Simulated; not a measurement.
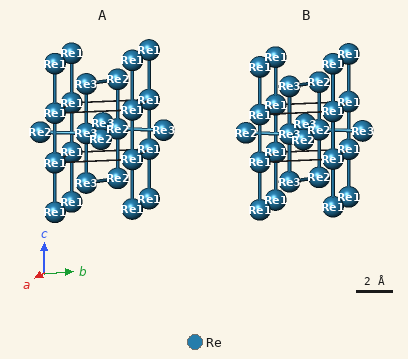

Two geometries of crystalline Re (built on the omega_191 type) (coarse preliminary run), drawn at one scale. One is the start of a relaxation, the other its converged end. A ball-and-stick model of the cell of the calculation, seen slightly off an axis.

These are results of an electronic-structure code, DFT PBEsol, scalar-relativistic, plane waves, PAW, not measurements. Set-up: plane-wave cutoff 420 eV; k-point mesh 6 × 6 × 6; occupations gaussian; smearing width 0.1 eV; no spin polarisation; cell and atoms relaxed; force threshold 0.04 eV/Å; at most 70 steps.

> Which of the two is the end point?

Structure B is the relaxed one. Case: omega type (P6/mmm, No. 191). No atom moves by more than 0.005 Å relative to the cell. The drawn cell changes as follows: a = b 4.598 → 4.344 Å (−5.5 %), c 2.819 → 2.711 Å (−3.8 %); the volume changes by −14.2 %. Among the contacts that change: Re1–Re2 3.006 → 2.851 Å, Re2–Re3 2.655 → 2.508 Å, Re1–Re1 2.819 → 2.711 Å. The space group stays P6/mmm (No. 191). Over 4 accepted moves (5 points after the start) the energy falls by 364 meV per atom. All forces vanish by symmetry, so only the cell relaxes. The pressure goes from −40.69 to −0.04 GPa. At 1 point the geometry stayed and the basis and grid were re-selected for the new cell (energy shift of 1.7 meV per atom at most each time).

Limits of the set-up: the k-point mesh is coarse for a cell with partly filled bands.

Cost: the PBEsol cell relaxation behind this (3 atoms in its input) took 7.3 s on one thread (processor not recorded). The program was a development build.
